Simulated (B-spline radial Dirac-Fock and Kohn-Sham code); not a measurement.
Neutral Es in the configuration [Rn] 5f10 7s2 7p1, which is not the ground configuration. Level of theory: Dirac–Fock ΔSCF (average of configuration, Fermi nucleus, Breit and QED terms, no correlation); calculated with a radial B-spline solver. Open shells are averaged over j.

A figure with this caption is to be made: «Bars give the relaxation, Breit and QED contributions (eV) to the binding energies of the deepest subshells, counted from the Koopmans value, on an axis that is logarithmic beyond ±1 eV.» What will it show?

For 1s (bound by 138.41 keV) relaxation contributes −115 eV, the Breit interaction −622 eV and QED −334 eV, so Breit is the largest correction there. For 3p1/2 the three are −43.2 eV, −28 eV and −2.0 eV. Relaxation is largest in size for 1s.

Here it is:

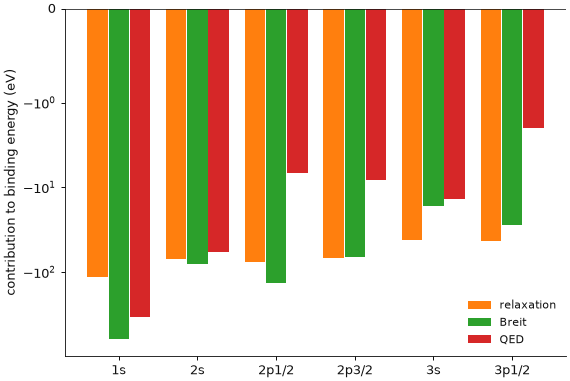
